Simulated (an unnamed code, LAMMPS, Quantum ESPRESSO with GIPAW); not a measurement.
# Si4Al4H10O19: from melt to NMR spectrum, part 2 of 3

LAMMPS, the unnamed code and Quantum ESPRESSO with GIPAW; PBE.

So far. Step 1 (Making the glass): After the quench: 10 Li replaced by H on a nearby oxygen, under-bonded ones first and one H each.

## Step 2: Relaxing the model (continued)

Level of this step: DFT, PBE-D3(BJ), plane waves, PAW, scalar-relativistic, relaxation; PAW set soft_1 (unnamed code).

Relaxation path:

| step | energy less that of the first step (eV) | largest force component (eV/Å) | pressure (GPa) | volume (Å³) |
| --- | --- | --- | --- | --- |
| 1 | 0.0000 | 9.1414 | 6.74 | 378.71 |
| 2 | -3.5726 | 5.7548 | 3.01 | 380.09 |
| 3 | -5.7374 | 1.5919 | 0.44 | 384.44 |
| 4 | -6.5797 | 0.8721 | -0.19 | 386.53 |
| 5 | -6.9931 | 2.0047 | -1.15 | 387.98 |
| 6 | -7.3971 | 1.1949 | -0.86 | 389.13 |
| 7 | -7.6297 | 1.3358 | -0.55 | 387.35 |
| 8 | -7.7724 | 0.3794 | -0.11 | 387.89 |
| 9 | -7.8412 | 0.1582 | -0.03 | 388.22 |
| 10 | -7.8754 | 0.5891 | -0.19 | 388.77 |
| 11 | -7.9141 | 0.1200 | -0.09 | 390.13 |
| 12 | -7.9184 | 0.3208 | -0.04 | 390.22 |
| 13 | -7.9230 | 0.1110 | 0.02 | 390.02 |
| 14 | -7.9260 | 0.0916 | 0.06 | 390.26 |
| 15 | -7.9239 | 0.1125 | -0.02 | 390.45 |
| 16 | -7.9273 | 0.1096 | -0.05 | 390.60 |
| 17 | -7.9287 | 0.1038 | 0.08 | 390.15 |
| 18 | -7.9297 | 0.0337 | 0.04 | 390.44 |
| 19* | -7.9815 | 0.0320 | 0.24 | 390.44 |

Relaxation steps marked * repeat the geometry before them on a plane-wave basis chosen anew for their cell, so energy and pressure can jump there. Relaxation step 15 was tried and not accepted.

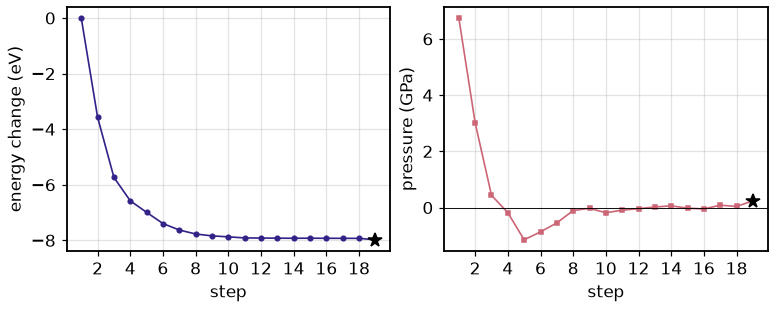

Energy and pressure along the relaxation. Stars mark steps on a basis chosen anew.

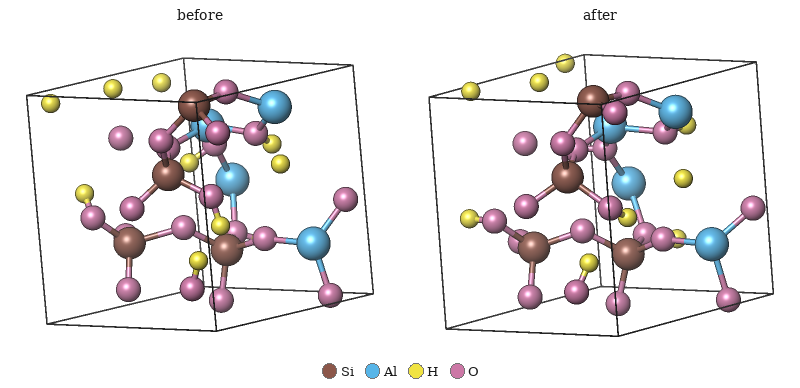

Before and after, at one scale. Bonds to atoms that aren't drawn are left out.

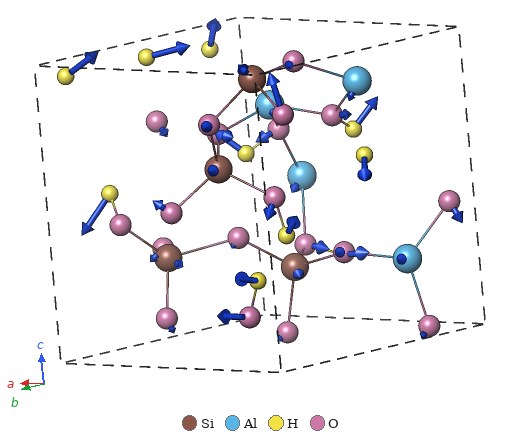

Displacements in the relaxation, exaggerated, measured against the changing cell; the longest in the cell stands for 1.08 Å. Bonds to atoms that aren't drawn are left out.

| cell as run | before | after | change |
| --- | --- | --- | --- |
| a (Å) | 7.235 | 7.399 | +2.3 % |
| b (Å) | 7.235 | 7.228 | -0.1 % |
| c (Å) | 7.235 | 7.308 | +1.0 % |
| α (°) | 90.00 | 92.55 | +2.8 % |
| β (°) | 90.00 | 90.05 | +0.1 % |
| γ (°) | 90.00 | 90.77 | +0.9 % |
| volume (Å³/atom) | 10.24 | 10.55 | +3.1 % |

The atoms that moved most (Å, as changes of fractional coordinates times the final cell):

| atom | dx | dy | dz | length |
| --- | --- | --- | --- | --- |
| H16 | 0.959 | -0.497 | -0.069 | 1.082 |
| H18 | 0.340 | 0.440 | -0.674 | 0.874 |
| H10 | -0.767 | -0.308 | 0.178 | 0.846 |
| H14 | -0.499 | 0.576 | -0.350 | 0.839 |
| H9 | 0.354 | -0.577 | 0.434 | 0.804 |
| H17 | -0.145 | -0.711 | 0.317 | 0.792 |
| O25 | 0.757 | -0.030 | -0.008 | 0.757 |
| O32 | 0.130 | 0.086 | 0.706 | 0.723 |

The relaxed structure:

```xyz
37
Lattice="7.3992 -0.0492 -0.0038 -0.0492 7.2261 -0.1615 -0.0038 -0.1615 7.3063" Properties=species:S:1:pos:R:3 pbc="T T T"
Si    3.3471    5.2966    4.4509
Si    1.7660    5.5023    6.9357
Si    3.9463    2.2261    1.4968
Si    6.0606    4.2390    1.9614
Al    4.1207    2.3512    5.5430
Al    0.6946    1.8458    1.8489
Al    5.6568    0.1254    3.3379
Al    1.0971    2.5254    6.1352
H     7.6811    0.3764    7.1169
H     5.1142    4.3269    7.2385
H     2.1983    3.9576    2.9911
H     3.9143    0.0015    1.6227
H     2.4528    0.6500    5.3680
H     0.1058    3.4896    4.2116
H     6.1883    1.9955    4.7138
H     2.2914    5.7843    1.8514
H     6.8658    5.6126    7.1117
H     7.4202    5.6032    3.0622
O     1.7694    3.9049    6.9260
O     4.0955    4.0232    5.0883
O     4.3288    2.4874   -0.0371
O     2.6020    6.1634    5.6805
O     4.6025    0.6975    1.8477
O     7.2568    2.9600    5.0155
O     2.4851    6.2586    1.0034
O     4.7597    3.3507    2.3919
O    -0.1534    0.7363    2.8342
O     2.4252    2.2031    2.0132
O     4.2171    6.3622    3.6720
O     6.4438    5.5104    3.0003
O     2.4618    1.6436    5.3114
O     0.2552    6.1451    6.7269
O     0.4655    1.5627    0.0517
O     2.0827    4.8267    3.4370
O     7.4113    3.4102    1.9791
O     5.6810    5.0119    0.5406
O     5.3443    1.3941    4.6644
```

## Step 3: Field gradients

Nuclei with spin above ½ feel the field gradient, which sets the width and offset of their lines. It is a ground-state property, so one SCF run gives it.

This step: DFT, PBE, plane waves, PAW, scalar-relativistic, field gradients; PAW set soft_1, on the relaxed atoms.

input.yaml reads:

```yaml
crystal:
  lattice:
    - [7.39916495, -0.04918148, -0.0037628]
    - [-0.04918148, 7.22608012, -0.16149736]
    - [-0.0037628, -0.16149736, 7.30632875]
  atoms:
    - { symbol: Si, position: [0.45767138, 0.75009249, 0.6259934] }
    - { symbol: Si, position: [0.24437674, 0.78471767, 0.96674127] }
[... 29 atom lines left out ...]
    - { symbol: O, position: [0.04075828, 0.87169325, 0.93998745] }
    - { symbol: O, position: [0.06435852, 0.21696725, 0.01190223] }
    - { symbol: O, position: [0.28624883, 0.68075801, 0.48561524] }
    - { symbol: O, position: [1.00500201, 0.4850763, 0.28212071] }
    - { symbol: O, position: [0.77249639, 0.7008556, 0.08988523] }
    - { symbol: O, position: [0.7240241, 0.21223547, 0.64347631] }
  symmetry: { detect: false }
kpoints:
  mp_grid: { grid: [2, 2, 2] }
scf:
  occupations: { method: fixed }
hamiltonian:
  xc: pbe
  pseudopotentials: { kind: paw, frozen_core: stored, paw: { folder: soft_1 } }
output:
  forces: true
  stress: true
  efg:
    quadrupole_moments_barn: { Al: 0.1466, H: 0.00285783, O: -0.02558 }
  write_density: true
  write_potential: true
  elf: true
  volumetric_format: npy
```

Run with:

```bash
$ dft run input.yaml --threads 4 --pin off --max-ram 14336MiB --backend cpu --events-out ev --progress --plain --runs-dir out
```

Numbers of over 12 decimals in the logs are rounded to 6 here.

The log of the run:

```text
[... set-up, SCF cycles and energies left out ...]
--- PAW observables at the nuclei: V_zz in 10²¹ V/m², potentials from the cell's mean, atoms counted from 1 ---
  atom   1  Si V_zz =    -3.300298   η = 0.3884   by run symmetry: not_imposed
            electrostatic potential = -1354.322431 V   contact ρ = none
  atom   2  Si V_zz =    -1.012007   η = 0.4160   by run symmetry: not_imposed
            electrostatic potential = -1353.918890 V   contact ρ = none
  atom   3  Si V_zz =    -3.145806   η = 0.4261   by run symmetry: not_imposed
            electrostatic potential = -1353.765887 V   contact ρ = none
  atom   4  Si V_zz =    -2.769775   η = 0.8584   by run symmetry: not_imposed
            electrostatic potential = -1353.663448 V   contact ρ = none
  atom   5  Al V_zz =    +1.840635   η = 0.0984   by run symmetry: not_imposed   C_q = +6.5246 MHz
            electrostatic potential = -1224.964019 V   contact ρ = none
  atom   6  Al V_zz =    -3.296928   η = 0.3799   by run symmetry: not_imposed   C_q = -11.6869 MHz
            electrostatic potential = -1225.555542 V   contact ρ = none
  atom   7  Al V_zz =    -5.527613   η = 0.3838   by run symmetry: not_imposed   C_q = -19.5941 MHz
            electrostatic potential = -1224.686728 V   contact ρ = none
  atom   8  Al V_zz =    +1.952184   η = 0.4754   by run symmetry: not_imposed   C_q = +6.9200 MHz
            electrostatic potential = -1225.022261 V   contact ρ = none
  atom   9  H  V_zz =    +2.270602   η = 0.0910   by run symmetry: not_imposed   C_q = +0.1569 MHz
            electrostatic potential = -35.561396 V   contact ρ = none
  atom  10  H  V_zz =    +3.800197   η = 0.0482   by run symmetry: not_imposed   C_q = +0.2626 MHz
            electrostatic potential = -35.427347 V   contact ρ = none
  atom  11  H  V_zz =    +3.613003   η = 0.0411   by run symmetry: not_imposed   C_q = +0.2497 MHz
            electrostatic potential = -35.806366 V   contact ρ = none
  atom  12  H  V_zz =    +2.838907   η = 0.1379   by run symmetry: not_imposed   C_q = +0.1962 MHz
            electrostatic potential = -35.204032 V   contact ρ = none
  atom  13  H  V_zz =    +3.140717   η = 0.0981   by run symmetry: not_imposed   C_q = +0.2170 MHz
            electrostatic potential = -35.232822 V   contact ρ = none
  atom  14  H  V_zz =    +4.145738   η = 0.0514   by run symmetry: not_imposed   C_q = +0.2865 MHz
            electrostatic potential = -36.150817 V   contact ρ = none
  atom  15  H  V_zz =    +1.871450   η = 0.1274   by run symmetry: not_imposed   C_q = +0.1293 MHz
            electrostatic potential = -36.055333 V   contact ρ = none
  atom  16  H  V_zz =    +3.319389   η = 0.0808   by run symmetry: not_imposed   C_q = +0.2294 MHz
            electrostatic potential = -35.657696 V   contact ρ = none
  atom  17  H  V_zz =    +2.774417   η = 0.0754   by run symmetry: not_imposed   C_q = +0.1917 MHz
            electrostatic potential = -35.724713 V   contact ρ = none
  atom  18  H  V_zz =    +3.700967   η = 0.0905   by run symmetry: not_imposed   C_q = +0.2557 MHz
            electrostatic potential = -35.164541 V   contact ρ = none
  atom  19  O  V_zz =    +7.557313   η = 0.1054   by run symmetry: not_imposed   C_q = -4.6744 MHz
            electrostatic potential = -618.742437 V   contact ρ = none
  atom  20  O  V_zz =    +7.952274   η = 0.3822   by run symmetry: not_imposed   C_q = -4.9187 MHz
            electrostatic potential = -618.960887 V   contact ρ = none
  atom  21  O  V_zz =    +7.889647   η = 0.3055   by run symmetry: not_imposed   C_q = -4.8799 MHz
            electrostatic potential = -618.754855 V   contact ρ = none
  atom  22  O  V_zz =    +7.582031   η = 0.8403   by run symmetry: not_imposed   C_q = -4.6897 MHz
            electrostatic potential = -618.008099 V   contact ρ = none
  atom  23  O  V_zz =   -11.940792   η = 0.6564   by run symmetry: not_imposed   C_q = +7.3856 MHz
            electrostatic potential = -617.306700 V   contact ρ = none
  atom  24  O  V_zz =   +12.489049   η = 0.5025   by run symmetry: not_imposed   C_q = -7.7247 MHz
            electrostatic potential = -618.416048 V   contact ρ = none
  atom  25  O  V_zz =   +11.335845   η = 0.8521   by run symmetry: not_imposed   C_q = -7.0115 MHz
[...]
atom  26  O  V_zz =    +9.233728   η = 0.3191   by run symmetry: not_imposed   C_q = -5.7113 MHz
[...]
atom  27  O  V_zz =    +5.959655   η = 0.3562   by run symmetry: not_imposed   C_q = -3.6862 MHz
[...]
atom  28  O  V_zz =    +7.917201   η = 0.3914   by run symmetry: not_imposed   C_q = -4.8970 MHz
[...]
atom  29  O  V_zz =    +7.656164   η = 0.1393   by run symmetry: not_imposed   C_q = -4.7355 MHz
[...]
atom  30  O  V_zz =   +11.394709   η = 0.9529   by run symmetry: not_imposed   C_q = -7.0479 MHz
            electrostatic potential = -617.159741 V   contact ρ = none
  atom  31  O  V_zz =   +10.462345   η = 0.9243   by run symmetry: not_imposed   C_q = -6.4712 MHz
            electrostatic potential = -617.371696 V   contact ρ = none
  atom  32  O  V_zz =    +9.756063   η = 0.8646   by run symmetry: not_imposed   C_q = -6.0343 MHz
            electrostatic potential = -617.984656 V   contact ρ = none
  atom  33  O  V_zz =    -8.841569   η = 0.8230   by run symmetry: not_imposed   C_q = +5.4687 MHz
            electrostatic potential = -617.829773 V   contact ρ = none
  atom  34  O  V_zz =   +11.412779   η = 0.6277   by run symmetry: not_imposed   C_q = -7.0591 MHz
            electrostatic potential = -617.896773 V   contact ρ = none
  atom  35  O  V_zz =    +6.742985   η = 0.1411   by run symmetry: not_imposed   C_q = -4.1707 MHz
            electrostatic potential = -618.913487 V   contact ρ = none
  atom  36  O  V_zz =   +11.765846   η = 0.6853   by run symmetry: not_imposed   C_q = -7.2774 MHz
            electrostatic potential = -617.533327 V   contact ρ = none
  atom  37  O  V_zz =    -8.403503   η = 0.4356   by run symmetry: not_imposed   C_q = +5.1977 MHz
            electrostatic potential = -618.267567 V   contact ρ = none
--- Band table (eV; the first three rows and the last of 8) ---
[...]
```

The job ended after 13 s (4 threads of Arm Neoverse V1, shared host; peak memory 1.2 GiB; 49 s of CPU time).

The largest coupling is 19.6 MHz, on Al7 (Al[5]).

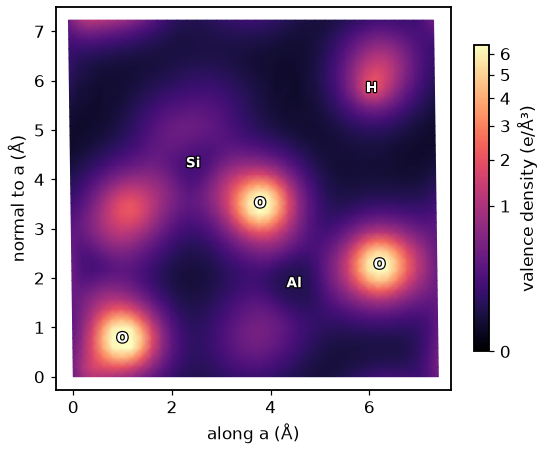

Valence density in the ab plane at fractional z = 0.256, with atoms of Si and Al and H and O within 0.2 Å of it. It is the smooth field of the valence electrons, not physical close to the nuclei. The map starts off the cell's origin, so that atoms lie inside it. The colour scale is stretched toward low values.

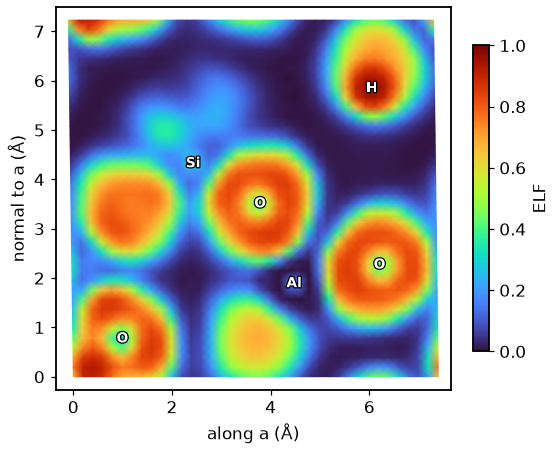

ELF in the ab plane at fractional z = 0.256, with atoms of Si and Al and H and O within 0.2 Å of it. It is the smooth field of the valence electrons, not physical close to the nuclei. The map starts off the cell's origin, so that atoms lie inside it.

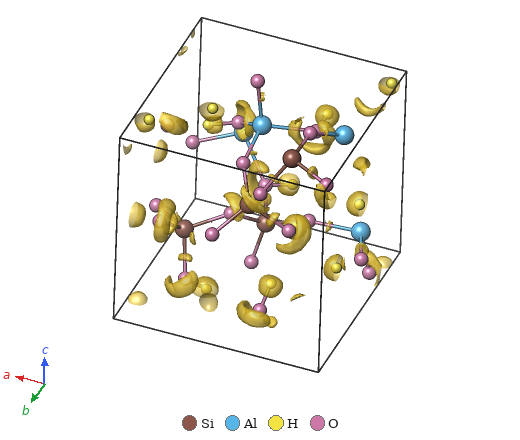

Surface of ELF = 0.85. Bonds to atoms that aren't drawn are left out.

## Step 4: Ground state in pw.x

The magnetic response is built on the occupied wave functions of its own program, converged tightly since errors pass straight into the currents.

A patched development version of Quantum ESPRESSO. The PAW files were made with ld1.x from the pslibrary 1.0.0 recipes, with GIPAW reconstruction switched on.

scf.in reads:

```
&control
  calculation = 'scf'
  prefix = 'x'
  outdir = './tmp/'
  pseudo_dir = './'
/
&system
  ibrav = 0
  nat = 37
  ntyp = 4
  ecutwfc = 50
  ecutrho = 330
  nbnd = 76
  nosym = .true.
/
&electrons
  conv_thr = 1.0d-09
  mixing_beta = 0.7
  electron_maxstep = 100
/
ATOMIC_SPECIES
  Si 28.085 Si.pbe-n-kjpaw_psl.1.0.0-gipaw.UPF
  Al 26.982 Al.pbe-n-kjpaw_psl.1.0.0-gipaw.UPF
  H 1.008 H.pbe-kjpaw_psl.1.0.0-gipaw.UPF
  O 15.999 O.pbe-n-kjpaw_psl.1.0.0-gipaw.UPF
CELL_PARAMETERS angstrom
  7.39916495 -0.04918148 -0.00376280
  -0.04918148 7.22608012 -0.16149736
  -0.00376280 -0.16149736 7.30632875
ATOMIC_POSITIONS crystal
  Si 0.45767138 0.75009249 0.62599340
  Si 0.24437674 0.78471767 0.96674127
  Si 0.53555783 0.31645098 0.21212867
  Si 0.82320878 0.59852608 0.28210163
  Al 0.55960889 0.34631789 0.76660638
  Al 0.09574822 0.26187045 0.25889213
  Al 0.76497189 0.03279811 0.45796489
  Al 0.15116141 0.36946971 0.84795848
  H 1.03913962 0.08098426 0.97639439
  H 0.69585531 0.62598465 1.00491132
  H 0.30103470 0.55916013 0.42189732
  H 0.52918633 0.00878037 0.22255527
  H 0.33260034 0.10869948 0.73727496
  H 0.01789343 0.49616233 0.58740739
  H 0.83864848 0.29644023 0.65215580
  H 0.31519875 0.80868076 0.27143198
  H 0.93377819 0.80523793 0.99164434
  H 1.00833320 0.79205195 0.43714185
  O 0.24336413 0.56350864 0.96053094
  O 0.55770240 0.57641368 0.70945379
  O 0.58735594 0.34829106 0.00292834
  O 0.35787684 0.87318852 0.79695546
  O 0.62286324 0.10647547 0.25556266
  O 0.98398947 0.43189050 0.69651931
  O 0.34173771 0.87193736 0.15678158
  O 0.64660369 0.47565197 0.33821664
  O -0.01980323 0.11047879 0.39033686
  O 0.32999619 0.31344447 0.28264213
  O 0.57616282 0.89605851 0.52267533
  O 0.87627409 0.77810804 0.42829559
  O 0.33472707 0.24610465 0.73257278
  O 0.04075828 0.87169325 0.93998745
  O 0.06435852 0.21696725 0.01190223
  O 0.28624883 0.68075801 0.48561524
  O 1.00500201 0.48507630 0.28212071
  O 0.77249639 0.70085560 0.08988523
  O 0.72402410 0.21223547 0.64347631
K_POINTS automatic
  2 2 2 1 1 1
```

Run with:

```bash
$ mpirun -np 4 pw.x -nk 2 -in scf.in > scf.out
```

The log of the run:

```text
bravais-lattice index     =            0
     lattice parameter (alat)  =      13.9827  a.u.
     unit-cell volume          =    2634.7952 (a.u.)^3
     number of atoms/cell      =           37
     number of atomic types    =            4
     number of electrons       =       152.00
     number of Kohn-Sham states=           76
     kinetic-energy cutoff     =      50.0000  Ry
     charge density cutoff     =     330.0000  Ry
     scf convergence threshold =      1.0E-09
     mixing beta               =       0.7000
     number of iterations used =            8  plain     mixing
     Exchange-correlation= SLA-PW-PBX-PBC
                           (   1   4   3   4   0   0   0)
[...]
Si                4.00    28.08500     Si( 1.00)
     Al                3.00    26.98200     Al( 1.00)
     H                 1.00     1.00800     H ( 1.00)
     O                 6.00    15.99900     O ( 1.00)

     No symmetry found
[...]
number of k points=     4
[...]
Dense  grid:   266741 G-vectors     FFT dimensions: (  81,  80,  80)

     Smooth grid:   125865 G-vectors     FFT dimensions: (  64,  64,  64)

     Check: negative core charge=   -0.000003

     Initial potential from superposition of free atoms

     starting charge     151.9885, renormalised to     152.0000
     Starting wfcs are  118 randomized atomic wfcs

     Self-consistent Calculation

     iteration #  1     ecut=    50.00 Ry     beta= 0.70
     Davidson diagonalization with overlap
     ethr =  1.00E-02,  avg # of iterations =  2.0

     total energy              =   -1145.29808390 Ry
     estimated scf accuracy    <       9.03341952 Ry

     iteration #  2     ecut=    50.00 Ry     beta= 0.70
     Davidson diagonalization with overlap
     ethr =  5.94E-03,  avg # of iterations =  7.0

     total energy              =   -1150.24069892 Ry
     estimated scf accuracy    <       2.92901481 Ry

     iteration #  3     ecut=    50.00 Ry     beta= 0.70
     Davidson diagonalization with overlap
     ethr =  1.93E-03,  avg # of iterations =  3.8

     total energy              =   -1150.75468994 Ry
     estimated scf accuracy    <       0.87767076 Ry

     iteration #  4     ecut=    50.00 Ry     beta= 0.70
     Davidson diagonalization with overlap
     ethr =  5.77E-04,  avg # of iterations =  4.2

     total energy              =   -1150.88384249 Ry
     estimated scf accuracy    <       0.28211756 Ry

     iteration #  5     ecut=    50.00 Ry     beta= 0.70
     Davidson diagonalization with overlap
     ethr =  1.86E-04,  avg # of iterations =  5.0

     total energy              =   -1151.00030506 Ry
     estimated scf accuracy    <       0.07431363 Ry

     iteration #  6     ecut=    50.00 Ry     beta= 0.70
     Davidson diagonalization with overlap
     ethr =  4.89E-05,  avg # of iterations =  6.8

     total energy              =   -1151.03769146 Ry
     estimated scf accuracy    <       0.08314774 Ry

[...]
total energy              =   -1151.04789323 Ry
[...]
iteration # 23     ecut=    50.00 Ry     beta= 0.70
     Davidson diagonalization with overlap
     ethr =  1.20E-11,  avg # of iterations =  4.0

     total energy              =   -1151.04789323 Ry
     estimated scf accuracy    <          2.2E-09 Ry

     iteration # 24     ecut=    50.00 Ry     beta= 0.70
     Davidson diagonalization with overlap
     ethr =  1.43E-12,  avg # of iterations =  8.2

     total energy              =   -1151.04789323 Ry
     estimated scf accuracy    <          1.5E-09 Ry

     iteration # 25     ecut=    50.00 Ry     beta= 0.70
     Davidson diagonalization with overlap
     ethr =  9.62E-13,  avg # of iterations =  2.0

     End of self-consistent calculation
     [one-electron energies left out]

!    total energy              =   -1151.04789323 Ry
     total all-electron energy =     -7137.093275 Ry
     estimated scf accuracy    <          7.9E-10 Ry

     The total energy is the sum of the following terms:
     one-electron contribution =    -358.15771093 Ry
     hartree contribution      =     260.50292316 Ry
     xc contribution           =    -186.75958369 Ry
     ewald contribution        =    -403.66043594 Ry
     one-center paw contrib.   =    -462.97308582 Ry

     convergence has been achieved in  25 iterations
[...]
JOB DONE.
```

(Part 2 of 3 ends here.)

[Banner, clock, file and message-heading lines were taken out of the pw.x and gipaw.x logs.]

[Logs are printed without paths, hosts, clocks, repeated set-up lines and the standing remarks that a program may print on its own settings, such as how far it seeks lower states.]

[Hosts, paths, dates, database ids (printed as entryN), source tags and the programs' standing remarks are cut or masked in the printed files.]

[Where a shifted k mesh is named, it is that of the shielding runs; field gradients and relaxations by the unnamed code can have run on the unshifted mesh.]

[This study's Quantum ESPRESSO runs used a patched development version (8.0dev).]
